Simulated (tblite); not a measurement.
# Run report: C₂H₄ (charge +1), frequency calculation

C₂H₄, charge +1, multiplicity 2, SMILES [CH2][CH2+], computed with GFN2-xTB harmonic vibrations, gas phase (tblite 0.8.0).

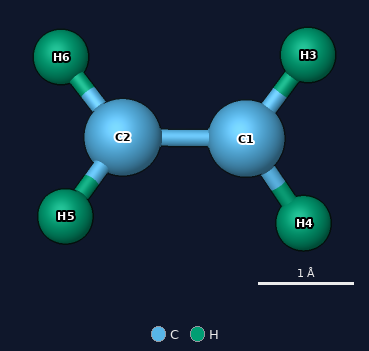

Figure 1. The structure (ball-and-stick view, seen on its broad side; atoms are numbered from 1 in the order of the input).

Input
```
{"job": {"kind": "ir", "xc": "GFN2-xTB", "basis": "xTB"}, "charge": 1, "multiplicity": 2}
C     -0.651294    -0.028538     0.015852
C      0.653745     0.029408    -0.030229
H     -1.327468     0.800646    -0.227024
H     -1.233078    -0.913045     0.303608
H      1.314131    -0.815469    -0.262242
H      1.250209     0.930978     0.156886
```

The first line tells a small driver script what to run in tblite; the rest is the geometry in Å.

Run on 1 CPU thread, shared host.

Command:
```bash
OMP_NUM_THREADS=1 python <driver script> task.json out
```

Log
```
mode    cm-1     km/mol
  1     646.2    102.52
  2     778.0    121.80
  3     799.6      0.01
  4     835.5      4.72
  5     960.9    124.19
  6    1173.3    297.67
  7    1180.6      0.04
  8    1572.7      0.00
  9    2831.0     17.56
 10    2856.5    319.19
 11    2877.6    274.19
 12    2911.5      0.00
ZPE 116.177  H(298)-E 127.279  G(298)-E 59.493 kJ/mol  S 227.36 J/(mol K)
```

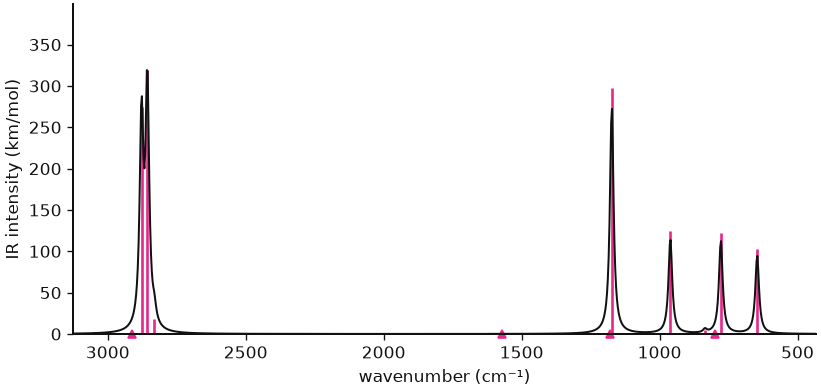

Figure 2. Harmonic infrared spectrum, unscaled: sticks (degenerate modes added up, dark ones marked on the axis) with a Lorentzian envelope of 16 cm⁻¹ full width, scaled to the tallest stick. 12 modes from 646 to 2912 cm⁻¹, none imaginary. The strongest line is at 2856 cm⁻¹ (319 km/mol). All modes, in cm⁻¹ (km/mol): 646 (103), 778 (122), 800 (0.0), 836 (4.7), 961 (124), 1173 (298), 1181 (0.0), 1573 (0.0), 2831 (17.6), 2856 (319), 2878 (274), 2912 (0.0).

Key numbers

| quantity | value |
| --- | --- |
| outcome | converged |
| total energy | −155.5707 eV |
| zero-point energy | 27.7670 kcal/mol |
| peak memory | 0.19 GiB |

Cost: the GFN2-xTB harmonic vibrations run behind this (6 atoms in its input) needed 0.15 s of wall time on one thread of AMD EPYC 7R43. The machine was shared with other jobs.
